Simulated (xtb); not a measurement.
# singlet C2H6GaO+: a chain of runs

We compute a structure relaxation (singlet C2H6GaO+, GFN0-xTB), then the harmonic vibrations (singlet C2H6GaO+, GFN0-xTB) of C2H6GaO. 

The calculation is run with xtb 6.7.1.

1 further run of the same task is left out (set aside as unsound or not needed).

### 1 Starting point

C2H6GaO+ has 10 atoms, charge +1, and is taken as a singlet. As SMILES of the parent species, `C[O][Ga][CH3]`. The shape comes from GFN2-xTB, which is rough for such elements, and wasn't checked as a minimum. This is one conformer, not always the lowest. That shape belongs to the parent species and isn't relaxed for this state. The run starts from this shape.

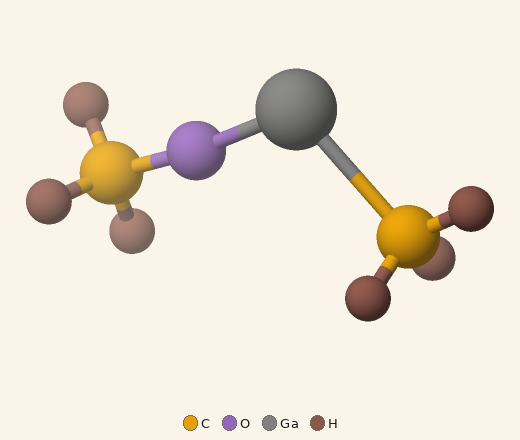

The structure, seen from a chosen angle (carbon amber, oxygen purple, gallium grey, hydrogen brown).

### 2 A structure relaxation at GFN0-xTB (run 1)

xtb.inp

```
$chrg 1
$spin 0
$end
```

coord

```
$coord
     -1.242891769428      3.149984477139     -2.325459174442  c
      0.425774193139      1.590714759926     -0.974059330938  o
      2.766370073840     -0.132545390381      0.596699921112  ga
      0.982544201238     -3.472560726612      2.493550313227  c
     -0.299275926357      3.979801012984     -3.965382402653  h
     -1.937989729849      4.672158870525     -1.114333701169  h
     -2.852465996078      2.032759494999     -2.982762612371  h
      0.038569310204     -4.541370925439      1.022247347116  h
     -0.353227607215     -2.725230736107      3.856307410740  h
      2.472574353244     -4.553710837033      3.393173332117  h
$end
```

Started as:

```sh
$ xtb coord -I xtb.inp --dipole --opt tight --gfn 0 | tee coord.out
```

The program printed:

```text
* xtb version 6.7.1
[...]
          :  # basis functions                  34          :
[...]
          :  # electrons                        22          :
[...]
 Zeroth order Hamiltonian       ...        0 min,  0.000 sec ( 12.411%)
[...]
   *** GEOMETRY OPTIMIZATION CONVERGED AFTER 35 ITERATIONS ***
[...]
         ::                     SUMMARY                     ::
         :::::::::::::::::::::::::::::::::::::::::::::::::::::
         :: total energy             -10.316590043963 Eh    ::
         :: gradient norm              0.000192281110 Eh/a0 ::
         :: HOMO-LUMO gap              2.722924440031 eV    ::
         ::.................................................::
         :: H0 energy                -11.698167296988 Eh    ::
         :: repulsion energy           0.125413458395 Eh    ::
         :: electrostat energy         1.270267288773 Eh    ::
         :: -> Gsolv                   0.000000000000 Eh    ::
         ::    -> Gsasa                0.000000000000 Eh    ::
         ::    -> Gshift               0.000000000000 Eh    ::
         :: dispersion energy         -0.001433074850 Eh    ::
         :: short-range corr.         -0.012670419293 Eh    ::
         :: add. restraining           0.000000000000 Eh    ::
         :: total charge               1.000000000000 e     ::
         :::::::::::::::::::::::::::::::::::::::::::::::::::::
[...]
        11        2.0000           -0.4209585             -11.4549 (HOMO)
        12                         -0.3208929              -8.7319 (LUMO)
[...]
     #   Z          covCN         q      C6AA      α(0)
     1   6 c        3.621    -0.084    25.161     7.307
     2   8 o        1.607    -0.368    20.115     6.065
     3  31 ga       1.625     0.809   237.865    34.003
     4   6 c        3.639    -0.555    38.206     8.986
     5   1 h        0.923     0.172     1.251     1.749
     6   1 h        0.923     0.172     1.250     1.748
     7   1 h        0.923     0.172     1.250     1.748
     8   1 h        0.925     0.227     0.973     1.542
     9   1 h        0.925     0.227     0.973     1.542
    10   1 h        0.925     0.227     0.973     1.543
[...]
     #   Z sym  total        # sym  WBO       # sym  WBO       # sym  WBO
 ---------------------------------------------------------------------------
     1   6 c    3.943 --     5 h    0.981     6 h    0.981     7 h    0.981
                             2 o    0.973
     2   8 o    1.830 --     1 c    0.973     3 ga   0.742
     3  31 ga   1.881 --     4 c    1.032     2 o    0.742
     4   6 c    3.965 --     3 ga   1.032     9 h    0.953     8 h    0.953
                            10 h    0.953
     5   1 h    0.998 --     1 c    0.981
     6   1 h    0.998 --     1 c    0.981
     7   1 h    0.998 --     1 c    0.981
     8   1 h    0.985 --     4 c    0.953
     9   1 h    0.985 --     4 c    0.953
    10   1 h    0.985 --     4 c    0.953
 ---------------------------------------------------------------------------
[...]
          | TOTAL ENERGY              -10.316590043963 Eh   |
          | GRADIENT NORM               0.000192281110 Eh/α |
          | HOMO-LUMO GAP               2.722924440031 eV   |
           -------------------------------------------------
[...]
```

Standard error:

```text
normal termination of xtb
```

It took 0.13 s on 1 thread of Intel Xeon Platinum 8259CL at 2.50GHz (Skylake/Cascade Lake), shared host.

The path in brief:

```
step  energy from the first frame kept (eV)
   0                                 0.0000
   2                                -0.1238
   4                                -0.2087
   6                                -0.2371
   8                                -0.2660
  10                                -0.2928
  12                                -0.3102
  14                                -0.3132
  16                                -0.3181
  18                                -0.3209
  20                                -0.3227
  22                                -0.3229
  24                                -0.3232
  26                                -0.3234
  28                                -0.3235
  30                                -0.3237
  32                                -0.3238
  34                                -0.3238
```

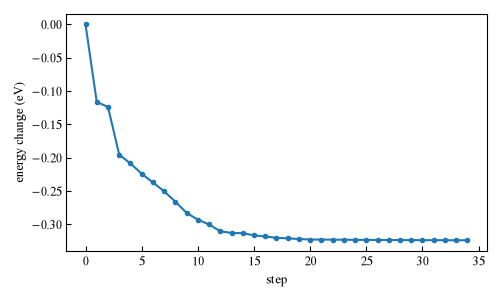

Energy along the run.

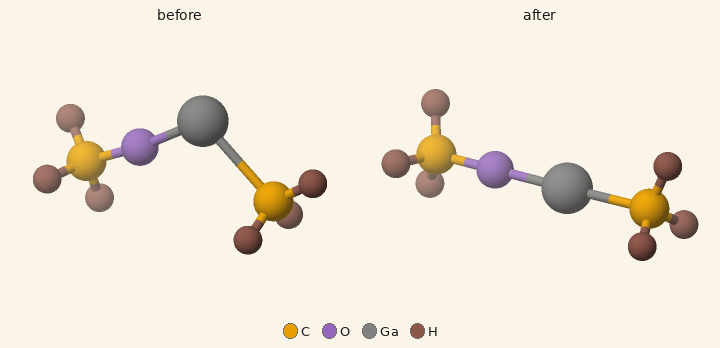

Before and after, at one scale.

After the run. Bond lengths: C1–O2 1.414 Å, O2–Ga3 1.734 Å, Ga3–C4 1.974 Å, C1–H5 1.101 Å, C1–H6 1.101 Å, C1–H7 1.101 Å, C4–H8 1.087 Å, C4–H9 1.087 Å, C4–H10 1.087 Å. Some angles: C1–O2–Ga3 179.8°, O2–Ga3–C4 179.6°, O2–C1–H5 110.4°, O2–C1–H6 110.4°, O2–C1–H7 110.4°, Ga3–C4–H8 109.9°, Ga3–C4–H9 109.9°, Ga3–C4–H10 109.8°, H5–C1–H6 108.5°, H5–C1–H7 108.5°.

### 3 Cation: vibrational wavenumbers at GFN0-xTB (run 2)

coord

```
$coord
     -1.068526739908      3.739352260887     -2.683392199707  c
     -0.478100709530      1.624540857557     -1.162219361167  o
      0.258268869453     -0.971923940418      0.697025481068  ga
      1.122270550893     -3.920104564707      2.812914028289  c
      0.508752067272      4.171343652976     -3.968935087768  h
     -1.429048689964      5.408717422120     -1.495774919425  h
     -2.766370073840      3.360896809908     -3.824257655666  h
      0.493728744581     -5.646255995986      1.894129186496  h
      0.202994380307     -3.759194385196      4.642584656674  h
      3.155993806215     -4.007391014404      3.087906973945  h
$end
```

Started as:

```sh
$ xtb --dipole --chrg 1 --hess --gfn 0 -- coord > out.txt
```

The program printed:

```text
* xtb version 6.7.1
[...]
          :  # basis functions                  34          :
[...]
          :  # electrons                        22          :
[...]
 Zeroth order Hamiltonian       ...        0 min,  0.000 sec ( 12.583%)
[...]
         ::                     SUMMARY                     ::
         :::::::::::::::::::::::::::::::::::::::::::::::::::::
         :: total energy             -10.316590044842 Eh    ::
         :: gradient norm              0.000190062626 Eh/a0 ::
         :: HOMO-LUMO gap              2.722924646073 eV    ::
         ::.................................................::
         :: H0 energy                -11.698167729752 Eh    ::
         :: repulsion energy           0.125413847771 Eh    ::
         :: electrostat energy         1.270267313619 Eh    ::
         :: -> Gsolv                   0.000000000000 Eh    ::
         ::    -> Gsasa                0.000000000000 Eh    ::
         ::    -> Gshift               0.000000000000 Eh    ::
         :: dispersion energy         -0.001433075278 Eh    ::
         :: short-range corr.         -0.012670401202 Eh    ::
         :: add. restraining           0.000000000000 Eh    ::
         :: total charge               1.000000000000 e     ::
         :::::::::::::::::::::::::::::::::::::::::::::::::::::
[...]
        11        2.0000           -0.4209585             -11.4549 (HOMO)
        12                         -0.3208928              -8.7319 (LUMO)
[...]
     #   Z          covCN         q      C6AA      α(0)
     1   6 c        3.621    -0.084    25.161     7.307
     2   8 o        1.607    -0.368    20.115     6.065
     3  31 ga       1.625     0.809   237.865    34.003
     4   6 c        3.639    -0.555    38.206     8.986
     5   1 h        0.923     0.172     1.251     1.749
     6   1 h        0.923     0.172     1.250     1.748
     7   1 h        0.923     0.172     1.250     1.748
     8   1 h        0.925     0.227     0.973     1.542
     9   1 h        0.925     0.227     0.973     1.542
    10   1 h        0.925     0.227     0.973     1.543
[...]
     #   Z sym  total        # sym  WBO       # sym  WBO       # sym  WBO
 ---------------------------------------------------------------------------
     1   6 c    3.943 --     5 h    0.981     6 h    0.981     7 h    0.981
                             2 o    0.973
     2   8 o    1.830 --     1 c    0.973     3 ga   0.742
     3  31 ga   1.881 --     4 c    1.032     2 o    0.742
     4   6 c    3.965 --     3 ga   1.032     9 h    0.953     8 h    0.953
                            10 h    0.953
     5   1 h    0.998 --     1 c    0.981
     6   1 h    0.998 --     1 c    0.981
     7   1 h    0.998 --     1 c    0.981
     8   1 h    0.985 --     4 c    0.953
     9   1 h    0.985 --     4 c    0.953
    10   1 h    0.985 --     4 c    0.953
 ---------------------------------------------------------------------------
[...]
 projected vibrational frequencies (cm⁻¹)
eigval :       -0.00    -0.00     0.00     0.00     0.00     0.00
eigval :       11.22    30.48    30.59    52.10    52.30   277.11
eigval :      434.87   573.89   573.98  1056.62  1056.65  1162.90
eigval :     1185.92  1390.11  1431.80  1431.91  1460.74  1460.80
eigval :     2986.37  2986.65  2999.52  3047.25  3090.88  3091.41
 reduced masses (amu)
   1: 23.61   2: 29.06   3: 45.32   4: 34.29   5: 27.78   6:  6.16   7:  1.01   8: 28.78
   9: 28.82  10: 14.16  11: 14.11  12: 22.03  13: 23.75  14:  2.88  15:  2.88  16:  3.45
[...]
         ::                  THERMODYNAMIC                  ::
         :::::::::::::::::::::::::::::::::::::::::::::::::::::
         :: total free energy         -10.276448304186 Eh   ::
         ::.................................................::
         :: total energy              -10.316590044842 Eh   ::
         :: zero point energy           0.072618976833 Eh   ::
         :: G(RRHO) w/o ZPVE           -0.032477236176 Eh   ::
         :: G(RRHO) contrib.            0.040141740656 Eh   ::
         :::::::::::::::::::::::::::::::::::::::::::::::::::::
[...]
          | TOTAL ENERGY              -10.316590044842 Eh   |
          | TOTAL ENTHALPY            -10.234657088551 Eh   |
          | TOTAL FREE ENERGY         -10.276448304186 Eh   |
          | GRADIENT NORM               0.000190062626 Eh/α |
[...]
```

Standard error:

```text
normal termination of xtb
```

Wall time 0.18 s (1 thread of Intel Xeon Platinum 8259CL at 2.50GHz (Skylake/Cascade Lake), shared host).

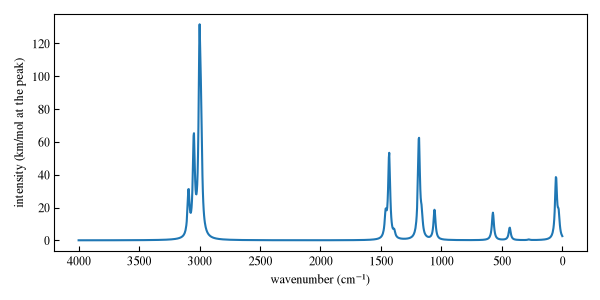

Harmonic infrared spectrum, unscaled, lines broadened by 10 cm⁻¹.

### 4 What came out

| quantity | value |
| --- | --- |
| run 1, GFN0-xTB: total energy at the end | -10.31659 Eh |
| run 1, GFN0-xTB: HOMO energy | -11.45 eV |
| run 1, GFN0-xTB: LUMO energy | -8.73 eV |
| run 1, GFN0-xTB: HOMO–LUMO gap | 2.72 eV |
| run 1, GFN0-xTB: dispersion energy | -3.76 kJ/mol |
| run 1, GFN0-xTB: mean polarisability (D4 model) | 66.2 bohr³ |
| cation: total energy | -10.31659 Eh |
| cation: HOMO energy | -11.45 eV |
| cation: LUMO energy | -8.73 eV |
| cation: HOMO–LUMO gap | 2.72 eV |
| cation: dispersion energy | -3.76 kJ/mol |
| cation: mean polarisability (D4 model) | 66.2 bohr³ |
| cation: lowest harmonic wavenumber | 11 cm⁻¹ |
| cation: highest harmonic wavenumber | 3091 cm⁻¹ |
| cation: zero-point energy | 190.7 kJ/mol |

**Reading.** The optimisation (run 1, GFN0-xTB) took 35 steps and changed the energy by -0.324 eV. All 24 modes (cation) are real, though the softest (11 cm⁻¹) is within numerical noise.
